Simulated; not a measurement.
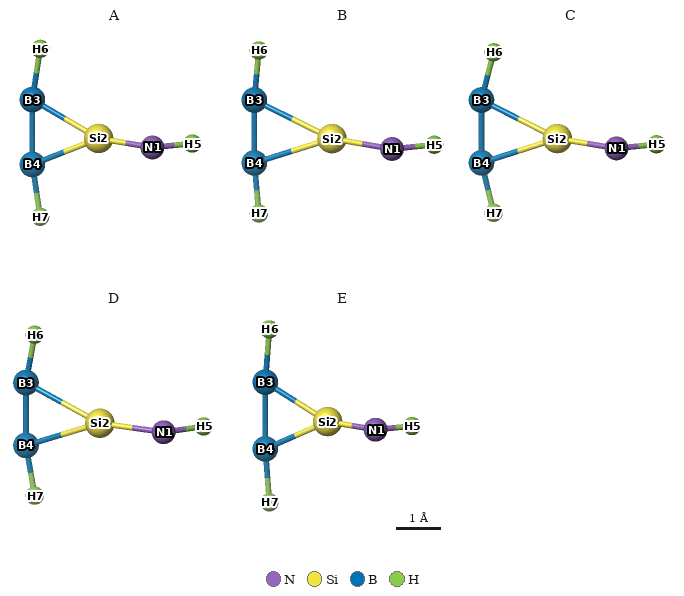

5 geometries from one relaxation of B₂SiNH₃, in shuffled order. A ball-and-stick model, seen at a tilt.

All numbers below come from RKS PBE-D4/def2-SVP. Settings: force threshold 0.03 eV/Å; at most 250 steps.

Q: Put them in the order of the run, from the start to the converged end.

A: E, A, C, D, B. They are steps 0, 1, 2, 3, 7, at +687.9 kJ/mol, +187.6 kJ/mol, +14.1 kJ/mol, +6.20 kJ/mol relative to the last. The largest move after the best rigid fit is that of H5, 0.53 Å. Largest moves by element: H 0.53 Å, N 0.42 Å, B 0.27 Å, Si 0.10 Å. Near-neighbour distances that change, for instance: Si2–H5 1.969 → 2.397 Å, N1–Si2 1.275 → 1.604 Å, Si2–B3 1.708 → 2.016 Å, N1–H5 0.883 → 1.025 Å. Among the angles between lasting bonds that change: B3–Si2–B4 55.9° → 43.9°, Si2–B3–H6 113.5° → 106.8°, Si2–B3–B4 62.1° → 68.0°. Over 7 geometry steps the energy falls by 687.9 kJ/mol. Largest force component: 23 eV/Å at the start, 0.026 eV/Å at the end. Cost: 10 s on 2 threads of Arm Neoverse V1 (shared host).
